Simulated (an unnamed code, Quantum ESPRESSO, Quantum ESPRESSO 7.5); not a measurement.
# Cu(100), 3 layers, 2×2 cell, C on a bridge site: simulated STM images

Aim: filled- and empty-state images of Cu(100), 3 layers, 2×2 cell, C on a bridge site in the Tersoff-Hamann picture.

Main program and level: Quantum ESPRESSO 7.5; plane-wave DFT, LDA, GBRV ultrasoft pseudopotentials (geometry and cross-check by the unnamed code with PAW datasets; geometry under PBE).

## 1. Set-up

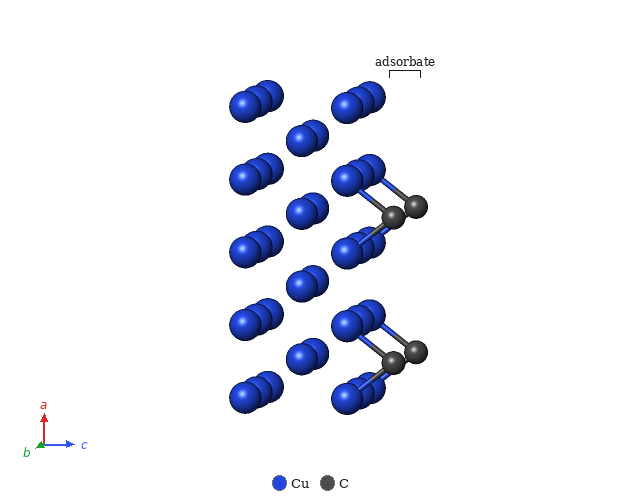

The cell as given, from the side, with the c axis across the page (copper blue, carbon dark grey). 2×1×1 cells are drawn. Bonds to atoms that aren't drawn are left out. Some periodic images of atoms are drawn too.

The cell holds 13 atoms: 12 Cu and 1 C. Cell: a = 5.105 Å, b = 5.105 Å, c = 20.610 Å, α = 90.0°, β = 90.0°, γ = 90.0°. It derives from Cu. Vacuum lies along c.

## 2. Relaxation with the unnamed code

The geometry comes first, from a plane-wave PAW code, so that the later runs on this slab share one structure.

Contents of input.yaml:

```yaml
crystal:
  lattice:
    - [5.1053109602, 0.0, 0.0]
    - [0.0, 5.1053109602, 0.0]
    - [0.0, 0.0, 20.61]
  atoms:
    - { symbol: Cu, position: [0.0, 0.0, 0.3639010189] }
    - { symbol: Cu, position: [0.0, 0.5, 0.3639010189] }
    - { symbol: Cu, position: [0.5, 0.0, 0.3639010189] }
    - { symbol: Cu, position: [0.5, 0.5, 0.3639010189] }
    - { symbol: Cu, position: [0.25, 0.25, 0.4514798641] }
    - { symbol: Cu, position: [0.25, 0.75, 0.4514798641] }
    - { symbol: Cu, position: [0.75, 0.25, 0.4514798641] }
    - { symbol: Cu, position: [0.75, 0.75, 0.4514798641] }
    - { symbol: Cu, position: [0.0, 0.0, 0.5390587094] }
    - { symbol: Cu, position: [0.0, 0.5, 0.5390587094] }
    - { symbol: Cu, position: [0.5, 0.0, 0.5390587094] }
    - { symbol: Cu, position: [0.5, 0.5, 0.5390587094] }
    - { symbol: C, position: [0.25, 0.0, 0.6187468472] }
kpoints:
  mp_grid: { grid: [4, 4, 1] }
hamiltonian:
  xc: pbe
scf:
  occupations: { method: fermi_dirac, width: 0.05 }
  convergence: { dr2_threshold: 1.0e-08 }
relax:
  f_tol: 0.02
  constraints: [{ sites: [0, 1, 2, 3] }]
output:
  write_potential: true
  write_density: true
  volumetric_format: npy
```

The run is started by

```sh
dft run input.yaml --threads 4 --pin off --max-ram 8192MiB --backend cpu --events-out ev --progress --plain --runs-dir out
```

Numbers of over 12 decimals in the logs are rounded to 6 here.

The program printed:

```text
Engine: dft, aarch64-unknown-linux-gnu
Pseudopotentials: kind: paw
Pseudopotential: Cu, paw, valence charge 19, recommended cutoff 420 eV (normal), Cu.paw
Pseudopotential: C, paw, valence charge 4, recommended cutoff 420 eV (normal), C.paw
Functional definition: PBE
  parameter kappa = 0.804
  parameter beta = 0.066725
  exchange = pbe_x(kappa = kappa, mu = beta*pi^2/3)
  correlation = pbe_c(beta = beta)
Crystal: 13 atoms, lattice volume = 537.183 Å³
Basis set: ecut = 420 eV, 10477 PW (Γ), exchange–correlation on 72×72×288 points (8 copies of the dense FFT grid, shifted against one another)
Bands: 140, of which v1, the nominal top of the filled ones, is band 116 counted from 1 (115 counted from 0)
Symmetry: 4 space group operations
Space group: Pmm2 (ITA 25), of the structure as read, at distance tolerance 8.1e-5 Å
k-points: 9 of 16
Non-local potential: Cu, projectors of the file, l = 0: 3, l = 1: 2, l = 2: 3, l = 3: 1
Non-local potential: C, projectors of the file, l = 0: 2, l = 1: 2, l = 2: 1
PAW form: soft (Blöchl's): semilocal exchange-correlation on the pseudo side does not see the compensation charge
PAW one-centre angular grid: Cu, 590 points (default); XC on 64 Gauss nodes
PAW one-centre angular grid: C, 110 points (default); XC on 64 Gauss nodes
Initial density: superposition of atomic densities (neutral atoms: chi_scale 0, normalization atom), corrected by the library's trained network
Initial wavefunctions: pseudopotential atomic-orbital guess
Functional: x = pbe(κ = 0.804, μ = 0.219515), c = pbe(β = 0.066725)
SCF iter   1: F=—  HF=-79743.661764 eV  |F-HF|=—  |Δ(HF+E_count)|=         —  Δρ=3.86e-3  dr2=3.49e-1  ethr=1.77e-3  ⟨swp⟩=9.6  Hψ=5937  notcnv=0  defer=59
preconditioner: auto → LDOS  [metal: Δε(μ)=0.002 eV  Ē_g=7.636 eV  σ=0.050 eV  W_gap=0.01  n_scr=110 (ndim 8)  ℏωp=18.7 eV  f_vac=0.650  D(μ)=8.69/eV (n_scr^D=38)  β→1.0]
SCF iter   2: F=—  HF=-79743.661841 eV  |F-HF|=—  |Δ(HF+E_count)|=   7.68e-5  Δρ=2.92e-3  dr2=5.99e-2  ethr=1.50e-4  ⟨swp⟩=2.0  Hψ=1987  notcnv=0  defer=123
SCF iter   3: F=—  HF=-79743.663163 eV  |F-HF|=—  |Δ(HF+E_count)|=   1.32e-3  Δρ=3.02e-3  dr2=3.18e-2  ethr=2.58e-5  ⟨swp⟩=2.0  Hψ=2127  notcnv=0  defer=123
SCF iter   4: F=—  HF=-79743.658327 eV  |F-HF|=—  |Δ(HF+E_count)|=   4.84e-3  Δρ=7.61e-4  dr2=3.28e-3  ethr=1.37e-5  ⟨swp⟩=2.0  Hψ=1804  notcnv=0  defer=123
SCF iter   5: F=—  HF=-79743.658571 eV  |F-HF|=—  |Δ(HF+E_count)|=   2.44e-4  Δρ=7.87e-4  dr2=2.36e-3  ethr=1.41e-6  ⟨swp⟩=3.3  Hψ=2247  notcnv=0  defer=123
SCF iter   6: F=—  HF=-79743.658348 eV  |F-HF|=—  |Δ(HF+E_count)|=   2.23e-4  Δρ=2.64e-4  dr2=4.54e-4  ethr=1.02e-6  ⟨swp⟩=2.0  Hψ=1538  notcnv=0  defer=123
SCF iter   7: F=—  HF=-79743.658395 eV  |F-HF|=—  |Δ(HF+E_count)|=   4.67e-5  Δρ=1.62e-4  dr2=1.53e-4  ethr=1.96e-7  ⟨swp⟩=2.0  Hψ=1753  notcnv=0  defer=123
SCF iter   8: F=—  HF=-79743.658359 eV  |F-HF|=—  |Δ(HF+E_count)|=   3.59e-5  Δρ=8.09e-5  dr2=4.10e-5  ethr=6.58e-8  ⟨swp⟩=2.0  Hψ=1647  notcnv=0  defer=123
SCF iter   9: F=—  HF=-79743.658382 eV  |F-HF|=—  |Δ(HF+E_count)|=   2.32e-5  Δρ=4.56e-5  dr2=1.29e-5  ethr=1.77e-8  ⟨swp⟩=2.1  Hψ=1710  notcnv=0  defer=123
SCF iter  10: F=—  HF=-79743.658648 eV  |F-HF|=—  |Δ(HF+E_count)|=   2.66e-4  Δρ=1.51e-5  dr2=1.69e-6  ethr=5.56e-9  ⟨swp⟩=2.0  Hψ=1549  notcnv=0  defer=123
SCF iter  11: F=—  HF=-79743.658650 eV  |F-HF|=—  |Δ(HF+E_count)|=   2.49e-6  Δρ=6.93e-6  dr2=2.46e-7  ethr=7.27e-10  ⟨swp⟩=2.0  Hψ=1756  notcnv=0  defer=123
SCF iter  12: F=—  HF=-79743.658651 eV  |F-HF|=—  |Δ(HF+E_count)|=   5.58e-7  Δρ=4.09e-6  dr2=7.31e-8  ethr=1.06e-10  ⟨swp⟩=2.0  Hψ=1712  notcnv=0  defer=123
SCF iter  13: F=—  HF=-79743.658651 eV  |F-HF|=—  |Δ(HF+E_count)|=   4.91e-7  Δρ=1.40e-6  dr2=1.83e-8  ethr=3.15e-11  ⟨swp⟩=2.0  Hψ=1733  notcnv=0  defer=123
SCF iter  14: F=-79743.658652 eV  HF=-79743.658652 eV  |F-HF|=9.05e-9  |Δ(HF+E_count)|=   1.46e-7  Δρ=6.98e-7  dr2=3.55e-9  ethr=4.31e-12  ⟨swp⟩=8.8  Hψ=7655  notcnv=0
SCF 1 converged in 14 iterations: F = -79743.658652 eV  dr2 = 3.55e-9
  greatest PAW one-centre occupation: 1.000 electrons in one spin orbital (limit 2), on the Cu atom at site 11 (counted from 0), in its partial waves of l = 0
relax step   1: F+E_penalty+E_count = -79743.65865165 eV  Δ(F+E_penalty+E_count) = +0.000e0 eV  max|allowed force component| = 3.094e0 eV/Å  Δτ_max = 0.0000 Å  (14 SCF iters, accepted)
Initial density: handed on by an earlier stage of this run
Initial wavefunctions: those handed on with the density
iter 1 solved again at ethr=5.34e-4 eV; its pass at ethr=3.10e-3 eV (dr2=1.24e0 eV) is discarded
SCF iter   1: F=—  HF=-79744.189552 eV  |F-HF|=—  |Δ(HF+E_count)|=         —  Δρ=9.09e-3  dr2=1.31e0  ethr=5.34e-4  ⟨swp⟩=1.1  Hψ=4042  notcnv=0  defer=123
preconditioner: auto → LDOS  [metal: Δε(μ)=0.046 eV  Ē_g=7.749 eV  σ=0.050 eV  W_gap=0.22  n_scr=110 (ndim 8)  ℏωp=18.7 eV  f_vac=0.653  D(μ)=8.03/eV (n_scr^D=38)  β→1.0]
SCF iter   2: F=—  HF=-79744.128696 eV  |F-HF|=—  |Δ(HF+E_count)|=   6.09e-2  Δρ=3.67e-3  dr2=1.11e-1  ethr=5.34e-4  ⟨swp⟩=2.0  Hψ=1829  notcnv=0  defer=123
SCF iter   3: F=—  HF=-79744.129653 eV  |F-HF|=—  |Δ(HF+E_count)|=   9.57e-4  Δρ=5.16e-3  dr2=1.13e-1  ethr=4.81e-5  ⟨swp⟩=2.4  Hψ=2347  notcnv=0  defer=123
SCF iter   4: F=—  HF=-79744.115710 eV  |F-HF|=—  |Δ(HF+E_count)|=   1.39e-2  Δρ=1.31e-3  dr2=1.93e-2  ethr=4.81e-5  ⟨swp⟩=2.0  Hψ=1935  notcnv=0  defer=123
SCF iter   5: F=—  HF=-79744.117087 eV  |F-HF|=—  |Δ(HF+E_count)|=   1.38e-3  Δρ=1.90e-3  dr2=1.37e-2  ethr=8.34e-6  ⟨swp⟩=2.7  Hψ=1975  notcnv=0  defer=123
SCF iter   6: F=—  HF=-79744.115322 eV  |F-HF|=—  |Δ(HF+E_count)|=   1.76e-3  Δρ=6.89e-4  dr2=1.93e-3  ethr=5.92e-6  ⟨swp⟩=2.1  Hψ=1719  notcnv=0  defer=123
SCF iter   7: F=—  HF=-79744.115253 eV  |F-HF|=—  |Δ(HF+E_count)|=   6.98e-5  Δρ=1.42e-4  dr2=1.04e-4  ethr=8.30e-7  ⟨swp⟩=2.0  Hψ=1781  notcnv=0  defer=123
SCF iter   8: F=—  HF=-79744.115355 eV  |F-HF|=—  |Δ(HF+E_count)|=   1.03e-4  Δρ=5.21e-5  dr2=1.61e-5  ethr=4.48e-8  ⟨swp⟩=2.1  Hψ=1761  notcnv=0  defer=123
SCF iter   9: F=—  HF=-79744.115647 eV  |F-HF|=—  |Δ(HF+E_count)|=   2.92e-4  Δρ=3.11e-5  dr2=7.68e-6  ethr=6.95e-9  ⟨swp⟩=2.3  Hψ=1723  notcnv=0  defer=123
SCF iter  10: F=—  HF=-79744.115652 eV  |F-HF|=—  |Δ(HF+E_count)|=   4.74e-6  Δρ=1.43e-5  dr2=1.63e-6  ethr=3.31e-9  ⟨swp⟩=2.0  Hψ=1700  notcnv=0  defer=123
SCF iter  11: F=—  HF=-79744.115653 eV  |F-HF|=—  |Δ(HF+E_count)|=   5.26e-7  Δρ=1.30e-5  dr2=7.82e-7  ethr=7.02e-10  ⟨swp⟩=2.1  Hψ=1727  notcnv=0  defer=123
[...]
SCF iter   8: F=—  HF=-79744.422958 eV  |F-HF|=—  |Δ(HF+E_count)|=   9.88e-5  Δρ=1.68e-4  dr2=2.10e-4  ethr=1.86e-7  ⟨swp⟩=2.0  Hψ=1600  notcnv=0  defer=129
SCF iter   9: F=—  HF=-79744.422936 eV  |F-HF|=—  |Δ(HF+E_count)|=   2.23e-5  Δρ=3.69e-5  dr2=2.43e-5  ethr=9.06e-8  ⟨swp⟩=2.0  Hψ=1487  notcnv=0  defer=129
SCF iter  10: F=—  HF=-79744.422915 eV  |F-HF|=—  |Δ(HF+E_count)|=   2.12e-5  Δρ=2.81e-5  dr2=5.22e-6  ethr=1.05e-8  ⟨swp⟩=2.0  Hψ=1752  notcnv=0  defer=129
SCF iter  11: F=—  HF=-79744.423230 eV  |F-HF|=—  |Δ(HF+E_count)|=   3.16e-4  Δρ=2.12e-5  dr2=2.31e-6  ethr=2.25e-9  ⟨swp⟩=2.0  Hψ=1747  notcnv=0  defer=129
SCF iter  12: F=—  HF=-79744.423232 eV  |F-HF|=—  |Δ(HF+E_count)|=   2.05e-6  Δρ=7.58e-6  dr2=3.67e-7  ethr=9.97e-10  ⟨swp⟩=2.0  Hψ=1698  notcnv=0  defer=129
SCF iter  13: F=—  HF=-79744.423232 eV  |F-HF|=—  |Δ(HF+E_count)|=   3.03e-8  Δρ=8.12e-6  dr2=2.79e-7  ethr=1.58e-10  ⟨swp⟩=2.9  Hψ=1900  notcnv=0  defer=129
SCF iter  14: F=—  HF=-79744.423232 eV  |F-HF|=—  |Δ(HF+E_count)|=   1.11e-7  Δρ=2.93e-6  dr2=4.49e-8  ethr=1.20e-10  ⟨swp⟩=2.0  Hψ=1663  notcnv=0  defer=129
SCF iter  15: F=-79744.423233 eV  HF=-79744.423232 eV  |F-HF|=2.16e-7  |Δ(HF+E_count)|=   1.10e-7  Δρ=1.35e-6  dr2=7.23e-9  ethr=4.31e-12  ⟨swp⟩=7.1  Hψ=8534  notcnv=0
SCF 3 converged in 15 iterations: F = -79744.423233 eV  dr2 = 7.23e-9
relax step   3: F+E_penalty+E_count = -79744.42323264 eV  Δ(F+E_penalty+E_count) = -3.076e-1 eV  max|allowed force component| = 6.420e-1 eV/Å  Δτ_max = 0.1947 Å  (15 SCF iters, accepted)
[...]
relax step   4: F+E_penalty+E_count = -79744.46186372 eV  Δ(F+E_penalty+E_count) = -3.863e-2 eV  max|allowed force component| = 2.494e-1 eV/Å  Δτ_max = 0.0573 Å  (13 SCF iters, accepted)
[...]
relax step   5: F+E_penalty+E_count = -79744.47369137 eV  Δ(F+E_penalty+E_count) = -1.183e-2 eV  max|allowed force component| = 7.779e-2 eV/Å  Δτ_max = 0.0680 Å  (13 SCF iters, accepted)
SCF iter   1: F=—  HF=-79744.473819 eV  |F-HF|=—  |Δ(HF+E_count)|=         —  Δρ=3.80e-4  dr2=5.64e-4  ethr=1.13e-6  ⟨swp⟩=3.1  Hψ=2306  notcnv=0  defer=129
preconditioner: auto → LDOS  [metal: Δε(μ)=0.030 eV  Ē_g=7.834 eV  σ=0.050 eV  W_gap=0.15  n_scr=110 (ndim 8)  ℏωp=18.7 eV  f_vac=0.659  D(μ)=8.75/eV (n_scr^D=38)  β→1.0]
SCF iter   2: F=—  HF=-79744.473716 eV  |F-HF|=—  |Δ(HF+E_count)|=   1.03e-4  Δρ=2.94e-4  dr2=2.66e-4  ethr=2.43e-7  ⟨swp⟩=2.0  Hψ=2402  notcnv=0  defer=129
SCF iter   3: F=—  HF=-79744.473747 eV  |F-HF|=—  |Δ(HF+E_count)|=   3.13e-5  Δρ=3.02e-4  dr2=3.18e-4  ethr=1.15e-7  ⟨swp⟩=2.3  Hψ=2197  notcnv=0  defer=129
SCF iter   4: F=—  HF=-79744.473703 eV  |F-HF|=—  |Δ(HF+E_count)|=   4.44e-5  Δρ=1.68e-4  dr2=1.15e-4  ethr=1.15e-7  ⟨swp⟩=2.0  Hψ=1390  notcnv=0  defer=129
SCF iter   5: F=—  HF=-79744.473698 eV  |F-HF|=—  |Δ(HF+E_count)|=   5.36e-6  Δρ=7.13e-5  dr2=2.88e-5  ethr=4.96e-8  ⟨swp⟩=2.0  Hψ=1700  notcnv=0  defer=129
SCF iter   6: F=—  HF=-79744.473685 eV  |F-HF|=—  |Δ(HF+E_count)|=   1.30e-5  Δρ=2.72e-5  dr2=8.54e-6  ethr=1.24e-8  ⟨swp⟩=2.0  Hψ=1517  notcnv=0  defer=129
SCF iter   7: F=—  HF=-79744.473982 eV  |F-HF|=—  |Δ(HF+E_count)|=   2.97e-4  Δρ=1.73e-5  dr2=2.59e-6  ethr=3.68e-9  ⟨swp⟩=2.0  Hψ=1745  notcnv=0  defer=129
SCF iter   8: F=—  HF=-79744.473982 eV  |F-HF|=—  |Δ(HF+E_count)|=   1.10e-7  Δρ=8.64e-6  dr2=9.75e-7  ethr=1.12e-9  ⟨swp⟩=2.0  Hψ=1589  notcnv=0  defer=129
SCF iter   9: F=—  HF=-79744.473982 eV  |F-HF|=—  |Δ(HF+E_count)|=   1.87e-7  Δρ=3.67e-6  dr2=1.15e-7  ethr=4.20e-10  ⟨swp⟩=2.6  Hψ=1613  notcnv=0  defer=129
SCF iter  10: F=-79744.473982 eV  HF=-79744.473982 eV  |F-HF|=2.19e-7  |Δ(HF+E_count)|=   4.40e-7  Δρ=1.11e-6  dr2=6.66e-9  ethr=4.31e-12  ⟨swp⟩=8.0  Hψ=8765  notcnv=0
SCF 6 converged in 10 iterations: F = -79744.473982 eV  dr2 = 6.66e-9
relax step   6: F+E_penalty+E_count = -79744.47398217 eV  Δ(F+E_penalty+E_count) = -2.908e-4 eV  max|allowed force component| = 1.231e-2 eV/Å  Δτ_max = 0.0031 Å  (10 SCF iters, accepted)
NSCF: frozen V_eff on 9 k-points
the band table was solved once a step of the walk had ended and its energy, with any forces and stress, was formed, with the checks that follow a solve (6650 applications of the Hamiltonian). They found nothing against the state; the energy, forces and stress were not computed again (output.eigenvalues in the input reference)
WARN: The input density's exchange-correlation potential varies sharply where the density is thin. Do not read a vacuum level from v_tot or v_xc, or from such a field of the output density. On a cell that repeats whose density bears no net charge and no dipole along the vacuum's axis use v_es (v_loc + v_h of the components); under efield.dipole_correction with no amplitude use v_es + v_field, which holds any external [...]
SCF converged after 10 iterations
Free energy (F): -79744.473982 eV
Harris-Foulkes:  -79744.473982 eV  (|F-HF|=2.19e-7)
Internal energy: -79744.409008 eV  (E = F + TS)
E sigma→0 (E₀):  -79744.441495 eV
Entropy (-TS):   -0.064974 eV (-4.998 meV/atom)
Fermi energy:    0.961615 eV
--- Per-component energies (eV) ---
  E_band       = -7905.688830
  E_kinetic    = 3672.647080
  E_local      = -403905.577365  (includes V_loc(G=0)·N_el)
  E_nonlocal   = 4718.167462
  E_hartree    = 197243.628482
  E_xc         = -1111.209719
  E_vxc        = -1430.383430  (∫ρ·V_xc dr)
  E_paw        = -20063.541033  (= ΣΔE_a)
  E_vpaw       = -5447.783918  (= ΣTr[D̂ρ^β])
  E_aug_tail   = 0.003382  (compensation charges beyond the density's cutoff)
  E_ewald      = 139701.472704
  E_smearing   = -0.064974  (= −TS)
  E_closure    = -0.000000  (closes the sum)
  Σ components = -79744.473982   (vs F -79744.473982, Δ=0.00e0)
--- Forces (eV/Å), atoms counted from 1 ---
  atom   1  Cu     0.03761757     0.00000000     0.01447779
  atom   2  Cu     0.00274850     0.00000000    -0.01810966
  atom   3  Cu    -0.03761757     0.00000000     0.01447779
  atom   4  Cu    -0.00274850     0.00000000    -0.01810966
  atom   5  Cu     0.00000000    -0.00846633     0.00606556
  atom   6  Cu     0.00000000     0.00846633     0.00606556
  atom   7  Cu     0.00000000    -0.00241051     0.01129261
  atom   8  Cu     0.00000000     0.00241051     0.01129261
  atom   9  Cu     0.01231107     0.00000000    -0.00585437
  atom  10  Cu    -0.00684521     0.00000000    -0.00320694
  atom  11  Cu    -0.01231107     0.00000000    -0.00585437
  atom  12  Cu     0.00684521     0.00000000    -0.00320694
  atom  13  C      0.00000000     0.00000000    -0.00928174
  max |Σ_I F_I| component: 4.82e-5 eV/Å
--- Band table (eV; the first three rows and the last of 9) ---
  k-point 0: bands = [... 112 lower, 0.1828, 0.6387, 0.6474, 0.6962, 0.9082, 0.9121, 1.0420, 2.5096, ... 20 higher]
  k-point 1: bands = [... 112 lower, -0.3709, 0.6344, 0.6900, 0.9887, 1.2631, 1.4398, 1.8037, 2.6217, ... 20 higher]
  k-point 2: bands = [... 112 lower, -0.3910, 0.6320, 0.9447, 1.0297, 1.8907, 1.9270, 2.0628, 2.1686, ... 20 higher]
  k-point 8: bands = [... 112 lower, -0.5461, -0.1970, 0.1481, 0.2449, 0.5063, 1.2643, 1.9281, 2.7162, ... 20 higher]
--- Relaxed structure (6 steps of the walk, 6 accepted, 0 SCFs on fresh bases) ---
  F+E_penalty+E_count = -79744.47398217 eV   max|allowed force component| = 1.231e-2 eV/Å
  atoms:
    - { symbol: Cu, position: [0.0, 0.0, 0.3639010189] }
    - { symbol: Cu, position: [0.0, 0.5, 0.3639010189] }
    - { symbol: Cu, position: [0.5, 0.0, 0.3639010189] }
    - { symbol: Cu, position: [0.5, 0.5, 0.3639010189] }
    - { symbol: Cu, position: [0.25, 0.249171, 0.450063] }
    - { symbol: Cu, position: [0.25, 0.750829, 0.450063] }
    - { symbol: Cu, position: [0.750000, 0.250202, 0.449502] }
    - { symbol: Cu, position: [0.750000, 0.749798, 0.449502] }
    - { symbol: Cu, position: [-0.017362, 0.0, 0.538278] }
    - { symbol: Cu, position: [-0.00127978, 0.5, 0.537448] }
    - { symbol: Cu, position: [0.517362, 0.0, 0.538278] }
    - { symbol: Cu, position: [0.501280, 0.5, 0.537448] }
    - { symbol: C, position: [0.25, 0.0, 0.594366] }
```

The job ended after 2.4 min (4 threads of Arm Neoverse V1, shared host; peak memory 1.8 GiB).

The steps of the relaxation:

| step | energy less that of the first step (eV) | largest force component (eV/Å) |
| --- | --- | --- |
| 1 | 0.0000 | 3.0940 |
| 2 | -0.4570 | 2.3271 |
| 3 | -0.7646 | 0.6420 |
| 4 | -0.8032 | 0.2494 |
| 5 | -0.8150 | 0.0778 |
| 6 | -0.8153 | 0.0123 |

Forces are held to the 4 operations that the run works with; a distortion that breaks them can't arise in this run.

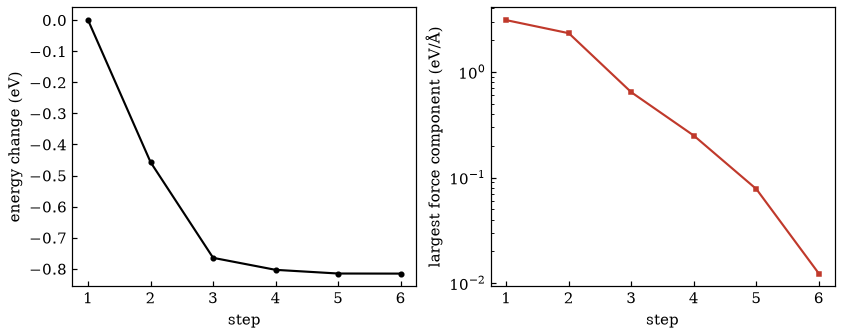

Energy and largest force along the relaxation.

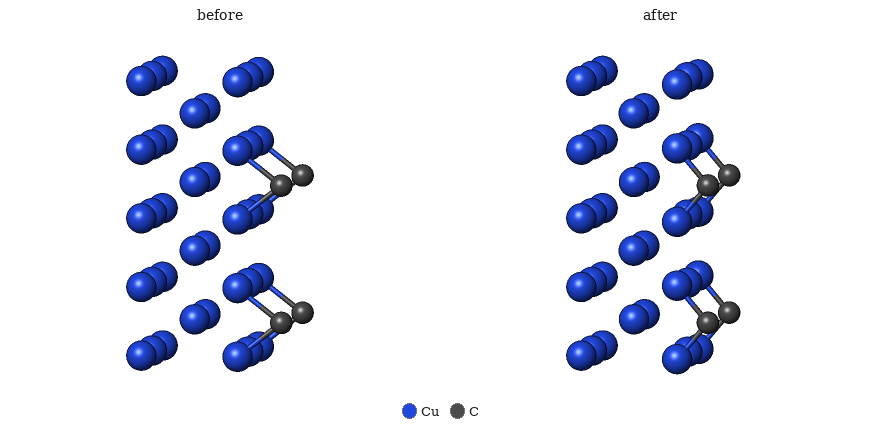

The structure before and after the relaxation, drawn at the same scale. Bonds to atoms that aren't drawn are left out.

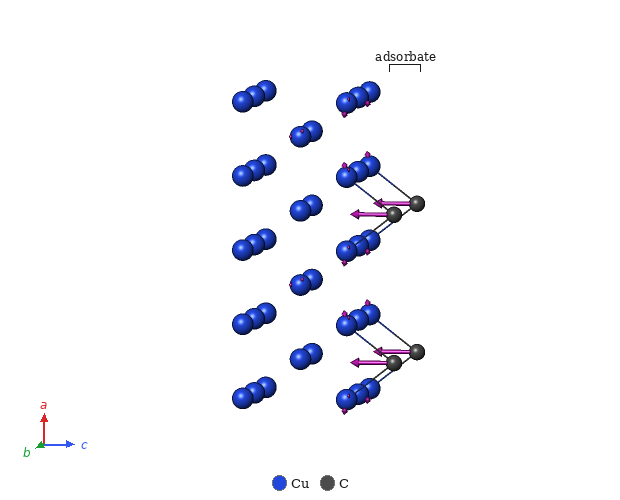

Displacements in the relaxation, exaggerated; the longest in the cell stands for 0.50 Å. Bonds to atoms that aren't drawn are left out. 2×1×1 cells are drawn. Some periodic images of atoms are drawn too.

The atoms that moved most (Å):

| atom | dx | dy | dz | length |
| --- | --- | --- | --- | --- |
| C13 | 0.000 | 0.000 | -0.502 | 0.502 |
| Cu9 | -0.089 | 0.000 | -0.016 | 0.090 |
| Cu11 | 0.089 | 0.000 | -0.016 | 0.090 |
| Cu8 | 0.000 | -0.001 | -0.041 | 0.041 |
| Cu7 | 0.000 | 0.001 | -0.041 | 0.041 |
| Cu12 | 0.007 | 0.000 | -0.033 | 0.034 |
| Cu10 | -0.007 | 0.000 | -0.033 | 0.034 |
| Cu5 | 0.000 | -0.004 | -0.029 | 0.030 |

The relaxation lowers the energy by 63 meV an atom. Held were the atoms numbered 1, 2, 3 and 4; the forces quoted are those on the free ones.

Read from the output:

| Item | Value |
| --- | --- |
| free energy | -79744.4740 eV |
| energy at zero smearing | -79744.4415 eV |
| smearing term TS | 0.06497 eV |
| Fermi energy | 0.9616 eV |
| symmetry operations | 4 |

[end of part 1 of 4]

[Logs are printed without paths, hosts, clocks, repeated set-up lines and the standing remarks that a program may print on its own settings, such as how far it seeks lower states.]

[Hosts, paths, dates, database ids (printed as entryN), source tags and the programs' standing remarks are cut or masked in the printed files.]

[Maps of the electrostatic potential energy from the unnamed code leave out the sawtooth potential of an applied field or a dipole correction, so their vacuum need not be flat; planar profiles and work functions include it.]
